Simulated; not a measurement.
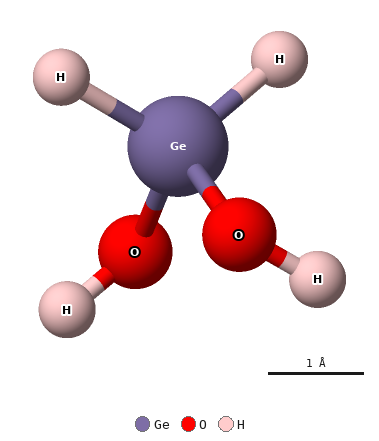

*The starting structure (ball-and-stick view, seen at a tilt). Sticks mark near contacts.*

Nudged elastic band, with input and output: GeH$_{4}$O$_{2}$

- system: GeH$_{4}$O$_{2}$
- method: RKS BLYP/def2-SVP

It belongs to a series of runs on one base structure; here: band between the two ends.

### What the program printed
```
Engine: dft, aarch64-unknown-linux-gnu
Functional definition: BLYP
  parameter beta = 0.0042
  parameter a = 0.04918
  parameter b = 0.132
  parameter c = 0.2533
  parameter d = 0.349
  exchange = b88_x(beta = beta)
  correlation = lyp_c(a = a, b = b, c = c, d = d)
869 factors; their error is unknown
mean field evaluation 1: about -60657.3490 eV, gradient 8.2e1 eV
mean field evaluation 2: about -60581.2037 eV, gradient 2.0e2 eV
mean field evaluation 4: about -60668.5673 eV, gradient 7.3e0 eV
mean field evaluation 8: about -60668.6416 eV, gradient 8.1e-2 eV
mean field -60668.64162167 eV, -2229.5314569141 hartree, gradient 2.4e-5 eV, S^2 0.000000; 0 other end points of the search recorded, 0 dependent functions left out
the calculation of the forces begins
reference -60668.64191471 eV, -2229.5314676832 hartree; 26, 26 occupied and 54, 54 virtual orbitals, 869 factors
869 factors; their error is unknown
mean field evaluation 16: about -60653.4540 eV, gradient 8.6e1 eV
mean field evaluation 32: about -60666.9907 eV, gradient 4.8e-4 eV
mean field -60666.99069803 eV, -2229.4707865894 hartree, gradient 6.5e-5 eV, S^2 0.000000; 0 other end points of the search recorded, 0 dependent functions left out
[... from here on the field's lines of each further geometry are left out, up to the last ...]
NEB iter   1: max|band force component| = 5.712e0 eV/Å  barrier→ = 1.9424 eV  barrier← = 0.2915 eV  Δτ_max = 0.1991 Å  (241 SCF iters)
NEB iter   2: max|band force component| = 2.526e0 eV/Å  barrier→ = 1.8731 eV  barrier← = 0.2222 eV  Δτ_max = 0.2000 Å  (213 SCF iters)
NEB iter   3: max|band force component| = 2.671e0 eV/Å  barrier→ = 1.9530 eV  barrier← = 0.3021 eV  Δτ_max = 0.1000 Å  (207 SCF iters)
NEB iter   4: max|band force component| = 2.280e0 eV/Å  barrier→ = 1.8270 eV  barrier← = 0.1761 eV  Δτ_max = 0.1006 Å  (193 SCF iters)
NEB iter   5: max|band force component| = 9.106e-1 eV/Å  barrier→ = 1.7849 eV  barrier← = 0.1340 eV  Δτ_max = 0.1831 Å  (199 SCF iters)
NEB iter   6: max|band force component| = 1.524e0 eV/Å  barrier→ = 1.6924 eV  barrier← = 0.0415 eV  Δτ_max = 0.0945 Å  (208 SCF iters)
NEB iter   7: max|band force component| = 3.805e-1 eV/Å  barrier→ = 1.6872 eV  barrier← = 0.0363 eV  CI = image 7  Δτ_max = 0.1441 Å  (192 SCF iters)
NEB iter   8: max|band force component| = 6.488e-1 eV/Å  barrier→ = 1.7433 eV  barrier← = 0.0923 eV  CI = image 7  Δτ_max = 0.0728 Å  (208 SCF iters)
NEB iter   9: max|band force component| = 2.986e-1 eV/Å  barrier→ = 1.7460 eV  barrier← = 0.0951 eV  CI = image 7  Δτ_max = 0.0557 Å  (189 SCF iters)
NEB iter  10: max|band force component| = 8.729e-2 eV/Å  barrier→ = 1.7394 eV  barrier← = 0.0885 eV  CI = image 7  Δτ_max = 0.0192 Å  (183 SCF iters)
NEB iter  11: max|band force component| = 5.962e-2 eV/Å  barrier→ = 1.7385 eV  barrier← = 0.0876 eV  CI = image 7  Δτ_max = 0.0033 Å  (179 SCF iters)
the calculation of the forces begins
reference -60667.30530881 eV, -2229.4823483223 hartree; 26, 26 occupied and 54, 54 virtual orbitals, 869 factors
869 factors; their error is unknown
mean field evaluation 768: about -60666.9033 eV, gradient 2.7e-2 eV
mean field -60666.90328039 eV, -2229.4675740504 hartree, gradient 1.2e-5 eV, S^2 0.000000; 1 other end points of the search recorded, 0 dependent functions left out
the calculation of the forces begins
reference -60666.90357455 eV, -2229.4675848607 hartree; 26, 26 occupied and 54, 54 virtual orbitals, 869 factors
NEB iter  12: max|band force component| = 2.313e-2 eV/Å  barrier→ = 1.7383 eV  barrier← = 0.0874 eV  CI = image 7  Δτ_max = 0.0000 Å  (348 SCF iters)
```

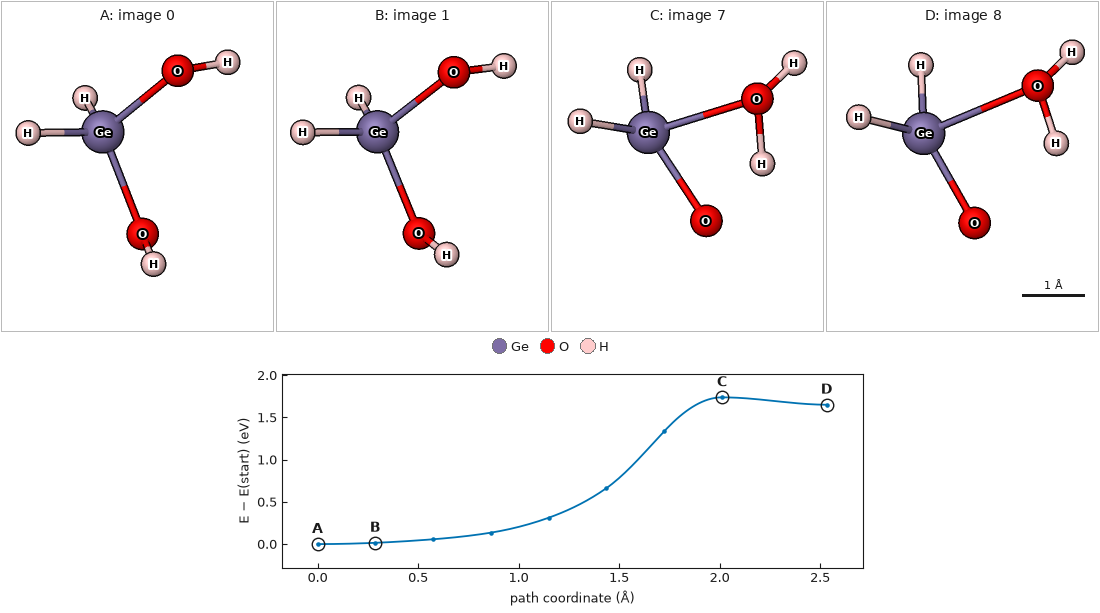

*Images of the last band (counted from 0; ball-and-stick, seen at a tilt) above the energy along the path; the line is a cubic interpolation that uses the forces.*

The highest image is number 7, 1.738 eV above the start and 0.087 eV above the end (the climbing image); the end lies 1.651 eV above the start. The path is 2.53 Å long. The band converged in 12 iterations.

```
Total energy: -60666.90357455 eV, -2229.4675848607 hartree
Atom 0 at    -0.016270    -0.518206     0.686685 Å, force     0.003262     0.001166    -0.003883 eV/Å
Atom 1 at     0.179392     1.057366    -0.671488 Å, force     0.013023     0.022758     0.023113 eV/Å
Atom 2 at     0.679030    -1.304022    -0.675663 Å, force    -0.001729    -0.001536    -0.001164 eV/Å
Atom 3 at     0.533756     0.094547    -1.137013 Å, force    -0.006716    -0.008330    -0.007604 eV/Å
Atom 4 at     0.826552    -0.066109     1.917332 Å, force    -0.000592    -0.000162     0.000129 eV/Å
Atom 5 at    -1.548891    -0.594909     0.993843 Å, force    -0.000322     0.003141    -0.002425 eV/Å
Atom 6 at    -0.653468     1.331234    -1.113795 Å, force    -0.006926    -0.017036    -0.008165 eV/Å
Dipole moment:    -0.483825     0.445244     0.220582 e Å
this run last wrote the band of iteration 12 to [file]
```

### The last band as extended XYZ (Å, eV, eV/Å)
```
7
Properties=species:S:1:pos:R:3:forces:R:3 image=0 energy=-60668.64162
Ge   -0.1067   -0.1276    0.4774    0.0026  -0.0011   0.0146
O    -0.2794    1.5386   -0.2027   -0.0118   0.0058  -0.0097
O     0.4997   -1.2761   -0.7803    0.0162  -0.0026  -0.0080
H     1.3926   -1.0224   -1.0881   -0.0080  -0.0013   0.0068
H     0.9062    0.0826    1.6340   -0.0084  -0.0109  -0.0118
H    -1.4679   -0.7541    0.8789    0.0056   0.0117   0.0011
H    -0.9445    1.5590   -0.9194    0.0038  -0.0017   0.0071
7
Properties=species:S:1:pos:R:3:forces:R:3 image=1 energy=-60668.62640
Ge   -0.1022   -0.1455    0.5181   -0.0050   0.0059  -0.0119
O    -0.2375    1.5015   -0.2162   -0.0214   0.0189   0.0154
O     0.5318   -1.2898   -0.7307   -0.0303   0.0020  -0.0207
H     1.2713   -0.8748   -1.2181    0.0556  -0.0467   0.0337
H     0.8712    0.0772    1.7053    0.0135   0.0041  -0.0249
H    -1.4717   -0.7617    0.9096    0.0050  -0.0058  -0.0010
H    -0.8627    1.4929   -0.9680   -0.0175   0.0216   0.0094
7
Properties=species:S:1:pos:R:3:forces:R:3 image=2 energy=-60668.58447
Ge   -0.0847   -0.1666    0.5503   -0.0085   0.0162  -0.0194
O    -0.1717    1.4564   -0.2454   -0.0488   0.0451   0.0457
O     0.6012   -1.2927   -0.6889   -0.0542  -0.0169  -0.0140
H     1.0976   -0.7433   -1.3293    0.1071  -0.0941   0.0125
H     0.8550    0.0508    1.7648    0.0150   0.0198  -0.0371
H    -1.4782   -0.7437    0.9264    0.0112  -0.0182  -0.0051
H    -0.8190    1.4389   -0.9780   -0.0218   0.0480   0.0175
7
Properties=species:S:1:pos:R:3:forces:R:3 image=3 energy=-60668.50591
Ge   -0.0667   -0.1963    0.5785   -0.0138   0.0597  -0.0350
O    -0.0923    1.3911   -0.2999   -0.1113   0.1383   0.1387
O     0.6660   -1.2636   -0.6859   -0.0524  -0.0512   0.0294
H     0.9176   -0.5984   -1.3626    0.1727  -0.2258  -0.0906
H     0.8523    0.0007    1.8116    0.0128   0.0360  -0.0539
H    -1.4891   -0.7136    0.9454    0.0193  -0.0291  -0.0333
H    -0.7877    1.3800   -0.9872   -0.0273   0.0721   0.0447
7
Properties=species:S:1:pos:R:3:forces:R:3 image=4 energy=-60668.32899
Ge   -0.0600   -0.2458    0.6007   -0.0454   0.2129  -0.0759
O    -0.0005    1.2971   -0.3820   -0.1968   0.3201   0.3196
O     0.6899   -1.2242   -0.7212   -0.0600  -0.1113   0.0857
H     0.7925   -0.4320   -1.3038    0.3181  -0.4632  -0.2797
H     0.8423   -0.0550    1.8497    0.0093   0.0321  -0.0956
H    -1.5105   -0.6892    0.9606    0.0297  -0.0443  -0.0669
H    -0.7535    1.3490   -1.0039   -0.0549   0.0537   0.1129
7
Properties=species:S:1:pos:R:3:forces:R:3 image=5 energy=-60667.97814
Ge   -0.0505   -0.3163    0.6258   -0.1403   0.6480  -0.1891
O     0.0764    1.1898   -0.4862   -0.2924   0.4970   0.6201
O     0.6985   -1.1927   -0.7525   -0.0188   0.0231  -0.0357
H     0.6861   -0.2842   -1.2098    0.5410  -1.0922  -0.4092
H     0.8351   -0.0785    1.8830    0.0038  -0.0166  -0.1388
H    -1.5292   -0.6602    0.9783    0.0316  -0.0932  -0.0688
H    -0.7163    1.3420   -1.0387   -0.1249   0.0340   0.2216
7
Properties=species:S:1:pos:R:3:forces:R:3 image=6 energy=-60667.30502
Ge   -0.0315   -0.4200    0.6604   -0.1998   0.9524  -0.2372
O     0.1342    1.1022   -0.5970   -0.3160   0.3899   0.6790
O     0.6938   -1.2071   -0.7383    0.0261   0.8295  -0.5481
H     0.5953   -0.1136   -1.1399    0.6032  -2.0547  -0.0201
H     0.8317   -0.0703    1.9076    0.0143  -0.0623  -0.0766
H    -1.5403   -0.6259    0.9920    0.0036  -0.1127  -0.0226
H    -0.6830    1.3346   -1.0849   -0.1315   0.0578   0.2255
7
Properties=species:S:1:pos:R:3:forces:R:3 image=7 energy=-60666.90328
Ge   -0.0163   -0.5182    0.6867    0.0033   0.0012  -0.0039
O     0.1794    1.0574   -0.6715    0.0130   0.0228   0.0231
O     0.6790   -1.3040   -0.6757   -0.0017  -0.0015  -0.0012
H     0.5338    0.0945   -1.1370   -0.0067  -0.0083  -0.0076
H     0.8266   -0.0661    1.9173   -0.0006  -0.0002   0.0001
H    -1.5489   -0.5949    0.9938   -0.0003   0.0031  -0.0024
H    -0.6535    1.3312   -1.1138   -0.0069  -0.0170  -0.0082
7
Properties=species:S:1:pos:R:3:forces:R:3 image=8 energy=-60666.99070
Ge   -0.0057   -0.6544    0.7218    0.0004   0.0077   0.0157
O     0.1778    1.1241   -0.6996    0.0019   0.0040   0.0066
O     0.6464   -1.5949   -0.5080    0.0026  -0.0086  -0.0065
H     0.5855    0.4215   -1.2772    0.0059  -0.0041  -0.0067
H     0.8293   -0.0759    1.9102    0.0004  -0.0018  -0.0028
H    -1.5491   -0.5353    0.9819   -0.0033  -0.0025  -0.0020
H    -0.6841    1.3148   -1.1292   -0.0079   0.0053  -0.0042
```

The run was set up as follows.

### Input file
```yaml
crystal:
  periodic: [false, false, false]
  atoms:
    - { symbol: Ge, position_ang: [-0.106658, -0.127638, 0.477355] }
    - { symbol: O, position_ang: [-0.279407, 1.538553, -0.20267] }
    - { symbol: O, position_ang: [0.499689, -1.276051, -0.780306] }
    - { symbol: H, position_ang: [1.392641, -1.022358, -1.088065] }
    - { symbol: H, position_ang: [0.906207, 0.082563, 1.634026] }
    - { symbol: H, position_ang: [-1.467896, -0.754122, 0.878919] }
    - { symbol: H, position_ang: [-0.944476, 1.558954, -0.919359] }
basis:
  gaussian: { orbitals: def2-SVP }
hamiltonian:
  xc: blyp
neb:
  order_check: false
  images: 7
  f_tol: 0.05
  max_iterations: 60
  final_atoms:
    - { symbol: Ge, position_ang: [-0.0057317, -0.65436625, 0.72179677] }
    - { symbol: O, position_ang: [0.17779094, 1.12405132, -0.69959187] }
    - { symbol: O, position_ang: [0.64644123, -1.59489109, -0.50801099] }
    - { symbol: H, position_ang: [0.58553723, 0.42152302, -1.27721119] }
    - { symbol: H, position_ang: [0.82927851, -0.07591072, 1.91020244] }
    - { symbol: H, position_ang: [-1.54912693, -0.53529674, 0.98191073] }
    - { symbol: H, position_ang: [-0.68408927, 1.31479146, -1.1291959] }
  initial_path:
    images:
      - { positions_ang: [[-0.106658, -0.127638, 0.477355], [-0.279407, 1.538553, -0.20267], [0.499689, -1.276051, -0.780306], [1.392641, -1.022358, -1.088065], [0.906207, 0.082563, 1.634026], [-1.467896, -0.754122, 0.878919], [-0.944476, 1.558954, -0.919359]] }
      - { positions_ang: [[-0.07990061, -0.23059314, 0.53459051], [-0.18713945, 1.43317752, -0.32568264], [0.54809143, -1.25699726, -0.74755874], [1.17888843, -0.76987172, -1.09049132], [0.88758257, 0.04720861, 1.69287529], [-1.46821539, -0.75398487, 0.91428752], [-0.87920697, 1.53096187, -0.97812063]] }
      - { positions_ang: [[-0.05314322, -0.33354828, 0.59182603], [-0.0948719, 1.32780204, -0.44869527], [0.59649386, -1.23794351, -0.71481148], [0.96513586, -0.51738545, -1.09291764], [0.86895813, 0.01185421, 1.75172458], [-1.46853478, -0.75384774, 0.94965605], [-0.81393794, 1.50296974, -1.03688227]] }
      - { positions_ang: [[-0.02638584, -0.43650342, 0.64906154], [-0.00260435, 1.22242656, -0.57170791], [0.64489628, -1.21888977, -0.68206421], [0.75138329, -0.26489917, -1.09534395], [0.8503337, -0.02350018, 1.81057386], [-1.46885418, -0.75371061, 0.98502457], [-0.74866891, 1.47497761, -1.0956439]] }
      - { positions_ang: [[0.00037155, -0.53945856, 0.70629705], [0.08966321, 1.11705108, -0.69472055], [0.69329871, -1.19983603, -0.64931695], [0.53763072, -0.0124129, -1.09777027], [0.83170927, -0.05885458, 1.86942315], [-1.46917357, -0.75357349, 1.0203931], [-0.68339989, 1.44698548, -1.15440553]] }
      - { positions_ang: [[-0.00115426, -0.56818548, 0.71017198], [0.11169514, 1.11880114, -0.69593838], [0.68158434, -1.29859979, -0.61399046], [0.54960734, 0.09607108, -1.1426305], [0.83110158, -0.06311861, 1.87961797], [-1.48916191, -0.6990043, 1.01077251], [-0.68357223, 1.41393697, -1.14810312]] }
      - { positions_ang: [[-0.00268008, -0.59691241, 0.71404691], [0.13372707, 1.1205512, -0.69715621], [0.66986997, -1.39736356, -0.57866397], [0.56158397, 0.20455506, -1.18749073], [0.83049389, -0.06738265, 1.88981279], [-1.50915025, -0.64443511, 1.00115192], [-0.68374458, 1.38088847, -1.14180071]] }
      - { positions_ang: [[-0.00420589, -0.62563933, 0.71792184], [0.15575901, 1.12230126, -0.69837404], [0.6581556, -1.49612732, -0.54333748], [0.5735606, 0.31303904, -1.23235096], [0.8298862, -0.07164669, 1.90000762], [-1.52913859, -0.58986593, 0.99153133], [-0.68391692, 1.34783996, -1.1354983]] }
      - { positions_ang: [[-0.0057317, -0.65436625, 0.72179677], [0.17779094, 1.12405132, -0.69959187], [0.64644123, -1.59489109, -0.50801099], [0.58553723, 0.42152302, -1.27721119], [0.82927851, -0.07591072, 1.91020244], [-1.54912693, -0.53529674, 0.98191073], [-0.68408927, 1.31479146, -1.1291959]] }
```

Launch command:
```bash
dft run input.yaml --threads 2 --pin off --max-ram 3072MiB --backend cpu --events-out ev --progress --plain --runs-dir out
```

### Key numbers

| quantity | value |
| --- | --- |
| outcome | converged |
| highest image above the start | 1.738 eV |
| highest image above the end | 0.087 eV |
| hardware | 2 threads of Arm Neoverse V1, 24 GiB of memory available, shared host |
| wall time | 91 s (CPU time 2.9 min) |
| peak memory | 0.14 GiB |

### Notes

Whether the highest image is a saddle point, and of what order, was not checked.
